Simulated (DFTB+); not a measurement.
## BSi₂PH₈: energy and gradient calculation

System: BSi₂PH₈.
Method: GFN1-xTB, R-SCC, dispersion built in (DFTB+ 25.1).

The geometry comes from this level: GFN2-xTB.

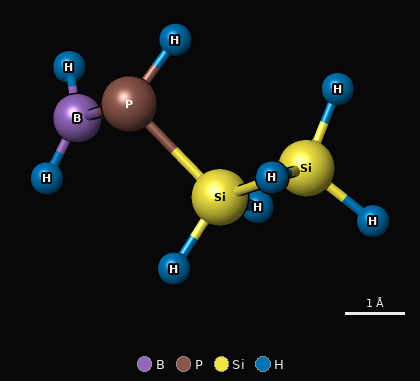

Figure 1. The structure (ball-and-stick view, seen at a tilt). Bond lengths as drawn: B–H 1.17 Å, B–P 1.83 Å, H–P 1.38 Å, H–Si 1.46 to 1.48 Å, P–Si 2.23 Å and Si–Si 2.32 Å.

### Input file (dftb_in.hsd)
```
# GFN1-XTB energy and gradient
Geometry = xyzFormat {
  <<< "input.xyz"
}

Hamiltonian = xTB {
  Method = "GFN1-xTB"
  Charge = 0
  Filling = Gaussian {
    Temperature [K] = 300
  }
}

Analysis {
  PrintForces = Yes
}

Options {
  WriteResultsTag = Yes
}

ParserOptions {
  ParserVersion = 14
}
```

### File input.xyz
```
12

B     -0.317360     2.773900     0.389160
P      0.739470     1.284230     0.382700
Si    -0.651340    -0.452700     0.179050
Si     0.600020    -2.343850    -0.316410
H     -0.114540     3.664960    -0.338920
H     -1.134150     2.851500     1.224390
H      1.302770     1.298240    -0.875540
H     -1.343230    -0.488310     1.474190
H     -1.706500    -0.166930    -0.812000
H      1.512020    -2.166760    -1.450030
H      1.409520    -2.806820     0.812100
H     -0.296680    -3.447450    -0.668690
```

Hardware: 1 thread of AMD EPYC (Zen 3), 144 GiB of memory available, shared host.

Command:
```bash
dftb+ > dftb.out
```

### Output
```
|  DFTB+ development version (commit: a23bfb2)

Reading input file 'dftb_in.hsd'
Parser version: 14

--------------------------------------------------------------------------------

Processed input in HSD format written to 'dftb_pin.hsd'

Starting initialization...
--------------------------------------------------------------------------------
OpenMP threads:              1
Chosen random seed:          432551240
Current stacksize:           unlimited
Mode:                        Static calculation
Self consistent charges:     Yes
SCC-tolerance:                 0.100000E-04
Max. scc iterations:                    100
Shell resolved Hubbard:      Yes
Spin polarisation:           No
Nr. of up electrons:            12.000000
Nr. of down electrons:          12.000000
Periodic boundaries:         No
Electronic solver:           Relatively robust
Mixer:                       Broyden mixer
Mixing parameter:                  0.200000
Nr. of chrg. vec. in memory:            100
Max. SCC-cycles:                        100
tblite library version:      0.3.0
-> parametrization:          GFN1-xTB
-> repulsion:                Yes
-> dispersion:               Yes
-> halogen bonding:          Yes
-> electrostatics:           Yes
   -> isotropic:             Yes
   -> anisotropic:           No
   -> third-order:           Yes
Electronic temperature:              0.950045E-03 H      0.258520E-01 eV
Initial charges:             Set automatically (system chrg:   0.000E+00)
Included shells:             B:  s, p
                             P:  s, p, d
                            Si:  s, p, d
                             H:  s, s2
Extra options:
                             Mulliken analysis
                             Force calculation
Force type                   original

--------------------------------------------------------------------------------

***  Geometry step: 0

 iSCC Total electronic   Diff electronic      SCC error
    1   -0.12105483E+02    0.00000000E+00    0.10330385E+01
    2   -0.12114064E+02   -0.12105483E+02    0.82083160E+00
    3   -0.12114577E+02   -0.85809964E-02    0.12825405E+00
    4   -0.12119032E+02   -0.51377384E-03    0.48180904E-01
    5   -0.12119610E+02   -0.44547457E-02    0.28701091E-01
    6   -0.12119738E+02   -0.57782762E-03    0.12858398E-01
    7   -0.12119751E+02   -0.12835129E-03    0.52842084E-02
    8   -0.12119755E+02   -0.13154279E-04    0.19703771E-02
    9   -0.12119756E+02   -0.40756575E-05    0.52470099E-03
   10   -0.12119756E+02   -0.68214364E-06    0.26927778E-03
   11   -0.12119756E+02   -0.31014345E-07    0.17394622E-04
   12   -0.12119756E+02   -0.12127133E-07    0.10841130E-04
   13   -0.12119756E+02   -0.10432544E-09    0.44738405E-05

Total Energy:                      -12.0046934391 H         -326.6643 eV
Extrapolated to 0K:                -12.0046934391 H         -326.6643 eV
Total Mermin free energy:          -12.0046934391 H         -326.6643 eV
Force related energy:              -12.0046934391 H         -326.6643 eV

--------------------------------------------------------------------------------
--------------------------------------------------------------------------------
SCC                                    +       0.02 ( 62.2%)       0.03 ( 70.5%)
--------------------------------------------------------------------------------
Missing                                +       0.01 ( 37.8%)       0.01 ( 29.5%)
Total                                  =       0.03 (100.0%)       0.04 (100.0%)
--------------------------------------------------------------------------------
```

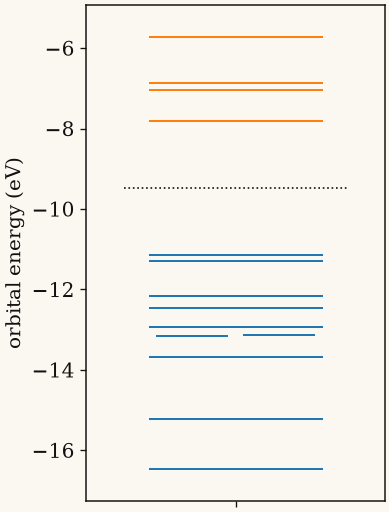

Figure 2. Orbital energies near the frontier; the dotted line parts filled from empty levels, and levels within 0.02 eV of each other stand side by side. Highest filled −11.15 eV, lowest empty −7.80 eV, 3.35 eV apart.

### Key numbers

```tsv
quantity	value
outcome	converged
Mermin free energy	−12.004693 hartree
basis functions	47
largest force	1.105 eV/Å
HOMO	−11.15 eV
LUMO	−7.80 eV
dipole moment	0.85 D
peak memory	0.071 GiB
```

Settings chosen away from the usual ones: electronic_temperature.

The DFTB+ run behind this (12 atoms in its input) needed 0.1 s on one thread of AMD EPYC 7R43 (Zen 3). The machine was shared, so the time is rough.
